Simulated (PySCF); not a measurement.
```xyz
17
charge 1, multiplicity 1
C    -0.3619   -0.7198   -1.2336
C    -0.3015    0.1544    0.0061
C    -0.4468    1.6848   -0.2909
C    -1.3151   -0.2775    1.0052
N     0.9875   -0.2427    0.6841
H    -1.4217   -0.7263   -1.4714
H    -0.2128   -1.7360   -0.9095
H     0.1993   -0.3868   -2.1609
H    -0.4800    2.1813    0.7120
H    -1.4106    1.8994   -0.8054
H     0.3858    2.1148   -0.8575
H    -2.3229   -0.0089    0.6789
H    -1.3013   -1.3067    1.2182
H    -1.1789    0.0498    2.0093
H     0.8266   -1.2515    0.8659
H     1.7761   -0.2007   -0.0104
H     1.0656    0.3175    1.5154
```

Geometry: a frame of a GFN2-xTB molecular-dynamics simulation, not a minimum.

Work out the structure from the coordinates.

It has 17 atoms: 4 carbon, 12 hydrogen and 1 nitrogen (C₄H₁₂N⁺). As SMILES it reads `CC(C)(C)[NH3+]`. It has no ring. Coordination: 4 C tetrahedral; 1 N tetrahedral.

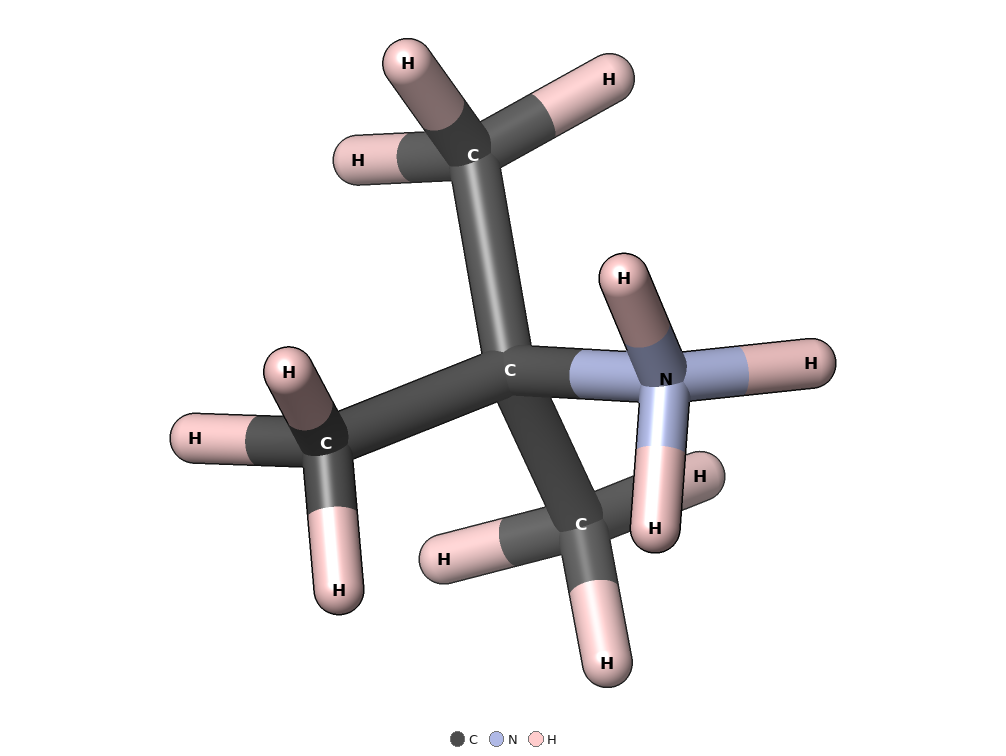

Timing: the PBE0/pcSseg-1 NMR shielding run behind this (17 atoms in its input) needed 16 s of wall time on one thread of Intel Xeon Platinum 8375C, with a peak memory of 0.72 GiB. The host was shared, so the time is rough.
